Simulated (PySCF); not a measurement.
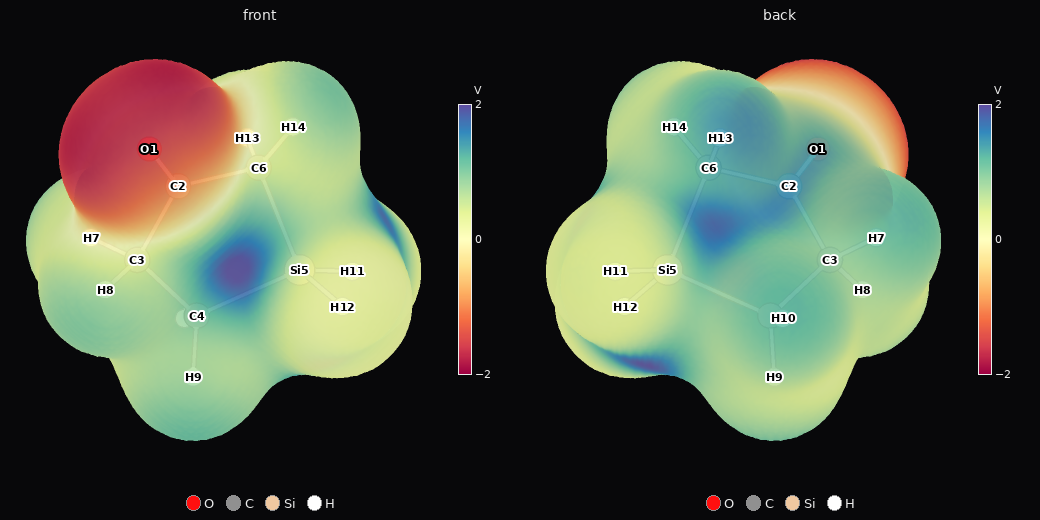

Figure 1: C₄H₈OSi (SMILES O=C1CC[SiH2]C1). The molecular electrostatic potential painted on the density surface at 0.004 e/bohr³, seen from the front and from behind; red is negative and blue positive.

Geometry: B3LYP-D3(BJ)/def2-SVP; a saddle point, not a minimum.

All numbers below come from revPBE/pcSseg-1, SCF density, gas phase, non-relativistic in PySCF 2.14.0.

Input

```
{"job": {"kind": "nmr", "xc": "revPBE", "basis": "pcSseg-1", "pop": false}, "charge": 0, "multiplicity": 1}
O      2.102759     0.585058    -1.383474
C      1.216970     0.350829    -0.597841
C      0.800191    -1.083544    -0.220861
C     -0.647538    -1.158526     0.328057
Si    -1.343870     0.615037     0.193427
C      0.369590     1.421765     0.083362
H      1.534798    -1.443657     0.520463
H      0.951208    -1.703801    -1.116910
H     -1.255665    -1.890655    -0.223867
H     -0.661548    -1.475940     1.382698
H     -2.146932     1.048001     1.371552
H     -2.143986     0.824603    -1.047710
H      0.731642     1.518438     1.125026
H      0.492381     2.392393    -0.413922
```

Command:

```sh
OMP_NUM_THREADS=1 python ens_run.py task.json out
```

Which sites attract a positive test charge, and which a negative one?

A positive charge is drawn to the negative regions and a negative charge to the positive ones. The most negative region (about −1.8 V, or −42 kcal/mol for a unit charge) lies over O1, the most positive (about +1.9 V, or +44 kcal/mol for a unit charge) over C2 and Si5. O1 is a likely acceptor of a hydrogen bond.

The revPBE/pcSseg-1 NMR shielding run behind this (14 atoms in its input) took 30 s on one thread of Intel Xeon Platinum 8488C, with a peak memory of 0.6 GiB. The host was shared, so the time is rough.
